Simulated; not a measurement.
System: RbCd4P3, space group R-3m (No. 166), 8 atoms in the cell, a structure borrowed from another compound.

```cif
data_structure
_symmetry_space_group_name_H-M 'R-3m:H'
_symmetry_Int_Tables_number 166
_cell_length_a 4.4148
_cell_length_b 4.4148
_cell_length_c 35.8801
_cell_angle_alpha 90.000
_cell_angle_beta 90.000
_cell_angle_gamma 120.000
_cell_volume 605.63
loop_
_atom_site_label
_atom_site_type_symbol
_atom_site_symmetry_multiplicity
_atom_site_Wyckoff_symbol
_atom_site_fract_x
_atom_site_fract_y
_atom_site_fract_z
_atom_site_occupancy
Rb1 Rb 3 b 0.66667 0.33333 0.83333 1
Cd1 Cd 6 c 0.33333 0.66667 0.75694 1
Cd2 Cd 6 c 0.33333 0.66667 0.96844 1
P1 P 6 c 0.33333 0.66667 0.89571 1
P2 P 3 a 0.00000 0.00000 0.00000 1
```

Level of theory: DFT with r2SCAN, PAW plane waves, no spin polarisation, 9×9×3 k mesh, Fermi-Dirac smearing of 0.1 eV.

Predict the main features of the band structure and density of states. The path is H0–L–Γ–S0.

The material is gapped. The gap along this path is 0.32 eV and direct: both edges lie at Γ. Two bands meet at the valence-band top at Γ: it is doubly degenerate (spin aside). The top valence band spans 1.6 eV and the lowest conduction band 2.1 eV. The direct gaps are 0.32 eV at Γ, 3.87 eV at H0 and 2.11 eV at L.

The structure was built from a prototype or by substitution, so it need not be a known phase. The atoms aren't at rest in this cell (largest force 0.4 eV/Å), so the relaxed material can differ.

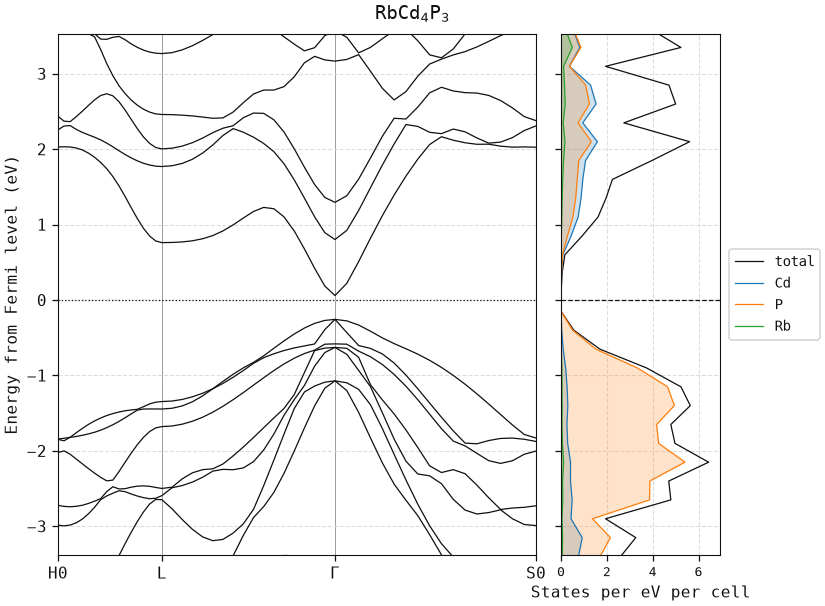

Band structure and density of states. Energies are counted from the Fermi level. The partial curves are projected on Löwdin-orthogonalised atomic shells; they sum to less than the total at higher energies, where shells without a projector contribute.

The run behind this (8 atoms in its input) took 76 s of wall time on one thread (processor not recorded). The program was a development build.
